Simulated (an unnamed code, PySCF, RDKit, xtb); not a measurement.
# Solving C4H11P, step by step, part 3 of 3

Only the formula C4H11P is given. Aim: find the structure of lowest free energy at 298.15 K, then its properties.

xtb, the unnamed code and PySCF; isolated molecules. Earlier steps stand in the parts before.

## 15. Electronic excitations (TD-PBE0/def2-SVPD)

An in-house driver calls PySCF's response routines at TD-PBE0/def2-SVPD; it has no typed input.

The program printed:

```text
coarse grid: 12792 points
cycle   1  E = -499.7637185137  dE =  4.198e-02  |g| = 3.899e-01  |ddm| = 4.767e+00
cycle   2  E = -499.7535328718  dE =  1.019e-02  |g| = 4.433e-01  |ddm| = 1.036e+00
cycle   3  E = -499.8064624496  dE = -5.293e-02  |g| = 2.718e-02  |ddm| = 4.758e-01
cycle   4  E = -499.8066221619  dE = -1.597e-04  |g| = 1.544e-02  |ddm| = 7.436e-02
cycle   5  E = -499.8066884804  dE = -6.632e-05  |g| = 3.671e-03  |ddm| = 2.862e-02
cycle   6  E = -499.8066919400  dE = -3.460e-06  |g| = 9.792e-04  |ddm| = 7.323e-03
final grid: 115856 points
cycle   7  E = -499.8680453999  dE = -2.733e-05  |g| = 8.524e-03  |ddm| = 8.761e-02
cycle   8  E = -499.8680377097  dE =  7.690e-06  |g| = 1.012e-02  |ddm| = 2.140e-02
cycle   9  E = -499.8680646124  dE = -2.690e-05  |g| = 3.507e-04  |ddm| = 1.084e-02
cycle  10  E = -499.8680646474  dE = -3.498e-08  |g| = 1.244e-04  |ddm| = 9.530e-04
cycle  11  E = -499.8680646514  dE = -3.981e-09  |g| = 4.188e-05  |ddm| = 2.435e-04
cycle  12  E = -499.8680646518  dE = -4.524e-10  |g| = 9.728e-06  |ddm| = 8.256e-05
converged SCF energy = -499.8680646518

Static polarisability (au): isotropic 78.992, principal 69.900 78.771 88.306

Singlet excitations
state   eV       nm        f      main configurations
  1   6.1168    202.7   0.01024   H->L 0.96
  2   6.2393    198.7   0.08681   H->L+1 0.95
  3   6.4395    192.5   0.10249   H->L+2 0.97
  4   7.0979    174.7   0.16054   H->L+3 0.95
  5   7.2801    170.3   0.06113   H->L+4 0.93
  6   7.4552    166.3   0.02178   H->L+5 0.92
  7   7.6165    162.8   0.05352   H->L+6 0.89
  8   7.9051    156.8   0.00056   H->L+7 0.88

Triplet excitations (Tamm-Dancoff, eV): 5.2643 5.3573 5.9493
```

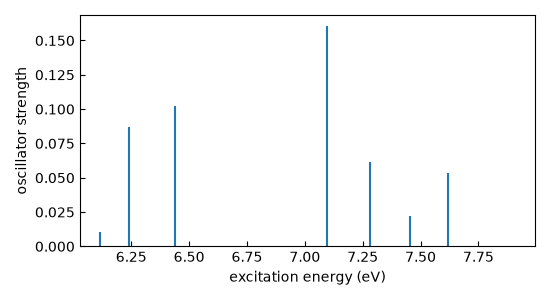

Vertical excitations as sticks.

The roots found:

| excited state | energy (eV) | strength |
| --- | --- | --- |
| 1 | 6.117 | 0.0102 |
| 2 | 6.239 | 0.0868 |
| 3 | 6.439 | 0.1025 |
| 4 | 7.098 | 0.1605 |
| 5 | 7.280 | 0.0611 |
| 6 | 7.455 | 0.0218 |
| 7 | 7.617 | 0.0535 |
| 8 | 7.905 | 0.0006 |

## 16. NMR shieldings (GIAO PBE0/pcSseg-1)

An in-house driver calls PySCF's response routines at GIAO PBE0/pcSseg-1; it has no typed input.

The program printed:

```text
coarse grid: 12792 points
cycle   1  E = -499.9637920179  dE =  8.352e-02  |g| = 4.118e-01  |ddm| = 3.328e+00
cycle   2  E = -499.9532765930  dE =  1.052e-02  |g| = 4.629e-01  |ddm| = 7.315e-01
cycle   3  E = -500.0090917875  dE = -5.582e-02  |g| = 2.791e-02  |ddm| = 3.751e-01
cycle   4  E = -500.0092606988  dE = -1.689e-04  |g| = 1.409e-02  |ddm| = 5.153e-02
cycle   5  E = -500.0093115978  dE = -5.090e-05  |g| = 3.762e-03  |ddm| = 1.736e-02
cycle   6  E = -500.0093149338  dE = -3.336e-06  |g| = 1.080e-03  |ddm| = 4.422e-03
final grid: 115856 points
cycle   7  E = -500.0406508568  dE = -2.284e-05  |g| = 8.710e-03  |ddm| = 2.955e-02
cycle   8  E = -500.0406427542  dE =  8.103e-06  |g| = 1.047e-02  |ddm| = 1.439e-02
cycle   9  E = -500.0406704051  dE = -2.765e-05  |g| = 2.778e-04  |ddm| = 7.963e-03
cycle  10  E = -500.0406704211  dE = -1.601e-08  |g| = 1.335e-04  |ddm| = 4.492e-04
cycle  11  E = -500.0406704255  dE = -4.372e-09  |g| = 3.475e-05  |ddm| = 1.461e-04
cycle  12  E = -500.0406704258  dE = -2.947e-10  |g| = 8.740e-06  |ddm| = 4.343e-05
converged SCF energy = -500.0406704258

GIAO shielding tensors (ppm)
atom      isotropic    diamagn.    paramagn.     s11        s22        s33       span
  0 C      172.205     247.439     -75.234    161.458    169.153    186.004     24.547
  1 C      153.303     252.302     -98.998    138.286    151.686    169.938     31.652
  2 C      166.522     252.674     -86.152    155.705    158.385    185.475     29.770
  3 C      168.067     253.302     -85.235    151.766    164.914    187.522     35.756
  4 P      379.760     966.427    -586.667    361.922    364.751    412.608     50.687
  5 H       30.265      29.719       0.546     25.855     28.224     36.714     10.859
  6 H       29.948      29.254       0.694     24.981     27.084     37.778     12.797
  7 H       30.373      31.344      -0.971     25.183     30.196     35.740     10.557
  8 H       29.906      31.976      -2.070     24.787     29.346     35.584     10.797
  9 H       30.358      33.158      -2.800     26.271     30.234     34.570      8.299
 10 H       30.282      28.892       1.390     25.960     27.244     37.642     11.681
 11 H       30.268      29.657       0.611     25.961     27.363     37.480     11.518
 12 H       30.554      31.006      -0.451     26.840     28.713     36.110      9.270
 13 H       30.799      31.936      -1.137     27.437     28.377     36.582      9.145
 14 H       30.293      29.947       0.345     26.095     27.285     37.498     11.403
 15 H       30.059      31.533      -1.475     25.342     28.141     36.693     11.351
```

Isotropic shieldings, averaged over atoms that the bond graph makes equivalent (absolute, not shifts):

| atoms | shielding (ppm) |
| --- | --- |
| C1 | 172.2 |
| C2 | 153.3 |
| C3, C4 | 167.3 |
| P5 | 379.8 |
| H6, H7, H8 | 30.20 |
| H9, H10 | 30.13 |
| H11, H12, H13, H14, H15, H16 | 30.38 |

## 17. The cation at the same geometry (PBE0/def2-SVPD)

The input, input.yaml:

```yaml
crystal:
  periodic: [false, false, false]
  atoms:
    - {symbol: C, position_ang: [-0.854522, -1.052154, -0.696207]}
    - {symbol: C, position_ang: [-0.890479, 0.403863, -0.240568]}
    - {symbol: C, position_ang: [-0.339971, 2.499961, 1.564034]}
    - {symbol: C, position_ang: [1.545099, 0.431817, 1.225370]}
    - {symbol: P, position_ang: [-0.277127, 0.647216, 1.505730]}
    - {symbol: H, position_ang: [-1.432922, -1.697880, -0.015957]}
    - {symbol: H, position_ang: [-1.277310, -1.164073, -1.707557]}
    - {symbol: H, position_ang: [0.175397, -1.443360, -0.728411]}
    - {symbol: H, position_ang: [-1.929427, 0.779836, -0.258859]}
    - {symbol: H, position_ang: [-0.309833, 1.047096, -0.929408]}
    - {symbol: H, position_ang: [0.136855, 2.857615, 2.490195]}
    - {symbol: H, position_ang: [-1.389567, 2.833584, 1.581463]}
    - {symbol: H, position_ang: [0.166512, 2.967048, 0.701385]}
    - {symbol: H, position_ang: [1.913952, 1.030365, 0.373786]}
    - {symbol: H, position_ang: [2.091735, 0.733560, 2.132912]}
    - {symbol: H, position_ang: [1.777148, -0.628833, 1.042257]}
basis:
  gaussian:
    orbitals: def2-SVPD
total_charge: 1
magnetization:
  spin_polarized: true
  initial_magnetization: 1
hamiltonian:
  xc: pbe0
```

The run is started by

```console
dft run input.yaml --threads 2 --pin off --max-ram 4350MiB --events-out events.jsonl --progress --plain --runs-dir runs
```

The program printed (excerpt; [...] marks lines left out):

```text
Warning: RAYON_NUM_THREADS=2 ignored (pool sized by the plan → 2); use --threads N
Functional definition: PBE0
  name "PBE0"
[...]
1625 factors; their error is unknown
[...]
mean field -13593.75817932 eV, -499.5613989098 hartree, gradient 6.5e-5 eV, S^2 0.752682; 0 other end points of the search recorded, 0 dependent functions left out
reference -13593.75821326 eV, -499.5614001571 hartree; 25, 24 occupied and 167, 168 virtual orbitals, 1625 factors
Total energy: -13593.75821326 eV, -499.5614001571 hartree
```

Wall time 37 s (2 threads of AMD EPYC (Zen 3), shared host); peak memory 0.65 GiB.

Difference from the parent: 8.34 eV.

## 18. The anion at the same geometry (PBE0/def2-SVPD)

Edit input.yaml of step 17 so:

```diff
@@ -20,9 +20,6 @@
 basis:
-  gaussian:
-    orbitals: def2-SVPD
-total_charge: 1
-magnetization:
-  spin_polarized: true
-  initial_magnetization: 1
-hamiltonian:
-  xc: pbe0
+  gaussian: {orbitals: def2-SVPD}
+total_charge: -1
+magnetization: {spin_polarized: true, initial_magnetization: 1}
+hamiltonian: {xc: {name: PBE0}}
+scf: {lower_state_search: off}
```

The run is started by

```console
dft run input.yaml --threads 2 --pin off --max-ram 4350MiB --events-out events.jsonl --progress --plain --runs-dir runs
```

The program printed (excerpt; [...] marks lines left out):

```text
Warning: RAYON_NUM_THREADS=2 ignored (pool sized by the plan → 2); use --threads N
Functional definition: PBE0
  name "PBE0"
[...]
1625 factors; their error is unknown
[...]
mean field -13600.24704962 eV, -499.7998604951 hartree, gradient 1.1e-6 eV, S^2 0.750431; 0 other end points of the search recorded, 0 dependent functions left out
reference -13600.24709250 eV, -499.7998620706 hartree; 26, 25 occupied and 166, 167 virtual orbitals, 1625 factors
Total energy: -13600.24709250 eV, -499.7998620706 hartree
Checks for a lower state left out: stability, starts, cluster_reference, orbital_swaps, neighbouring_geometries, increment
```

Run time: 36 s. Hardware: 2 threads of AMD EPYC (Zen 3), shared host; peak memory 0.59 GiB.

Parent less the species with the added electron: -1.85 eV. The extra electron isn't bound at this geometry, so the number measures the basis, not the molecule.

## 19. The triplet at the same geometry (PBE0/def2-SVPD)

Edit input.yaml of step 18 so:

```diff
@@ -21,5 +21,4 @@
   gaussian: {orbitals: def2-SVPD}
-total_charge: -1
-magnetization: {spin_polarized: true, initial_magnetization: 1}
+total_charge: 0
+magnetization: {spin_polarized: true, initial_magnetization: 2}
 hamiltonian: {xc: {name: PBE0}}
-scf: {lower_state_search: off}
```

The run is started by

```console
dft run input.yaml --threads 2 --pin off --max-ram 4350MiB --events-out events.jsonl --progress --plain --runs-dir runs
```

The program printed (excerpt; [...] marks lines left out):

```text
Warning: RAYON_NUM_THREADS=2 ignored (pool sized by the plan → 2); use --threads N
Functional definition: PBE0
  name "PBE0"
[...]
1625 factors; their error is unknown
[...]
mean field -13596.83355290 eV, -499.6744168044 hartree, gradient 6.1e-6 eV, S^2 2.004512; 6 other end points of the search recorded, 0 dependent functions left out
reference -13596.83360136 eV, -499.6744185851 hartree; 26, 24 occupied and 166, 168 virtual orbitals, 1625 factors
Total energy: -13596.83360136 eV, -499.6744185851 hartree
```

It took 2.2 min on 2 threads of AMD EPYC (Zen 3), shared host; peak memory 0.94 GiB.

It lies 5.27 eV above the singlet.

## 20. Results

The summary covers parts 1 to 3.

| quantity | value |
| --- | --- |
| lowest structure found | CCP(C)C, singlet, C1 |
| next finalist | CCP(C)C, singlet, 1.2 kcal/mol higher in G |
| share at equilibrium, among the finalists | 88.3 % |
| funnel | 46 starts, 46 minima at GFN2-xTB, 17 screening runs, 6 relaxed, 4 ranked |
| harmonic wavenumbers, lowest and highest (r2SCAN-D4/def2-SVP) | 84 and 3144 cm⁻¹ |
| rotational constants, same geometry | 0.184, 0.08885, 0.07062 cm⁻¹ |
| dipole moment (PBE0/def2-SVPD) | 1.30 D |
| HOMO energy (PBE0/def2-SVPD) | -6.35 eV |
| LUMO energy (PBE0/def2-SVPD) | 0.76 eV |
| HOMO–LUMO gap (PBE0/def2-SVPD) | 7.11 eV |
| lowest excitation (TD-PBE0/def2-SVPD) | 6.12 eV (f = 0.010) |
| strongest of the states computed, same level | 7.10 eV (f = 0.161) |
| lowest triplet excitation, same level, Tamm-Dancoff | 5.26 eV |
| vertical ionisation energy | 8.34 eV |
| vertical electron affinity | -1.85 eV (unbound: the value depends on the basis) |
| vertical triplet less singlet | +5.27 eV |

What this shows: The lowest structure found is `CCP(C)C`. The next finalist is drawn with the same bonds. At 1.2 kcal/mol the two aren't resolved. HF/STO-3G, r2SCAN-D4/def2-SVP, r2SCAN-D4/def2-SVP, relaxed, HF/def2-SVP and MP2/def2-SVP already put its bonding pattern lowest among the structures in one piece; GFN2-xTB favours the singlet CC(C)(C)P (c959a, not a finalist). 8 minima inside the window were never screened. Lowest found is not proven lowest: the search is finite, and each finalist counts with one conformer. Patterns outside the rules of the enumeration were met only by chance.
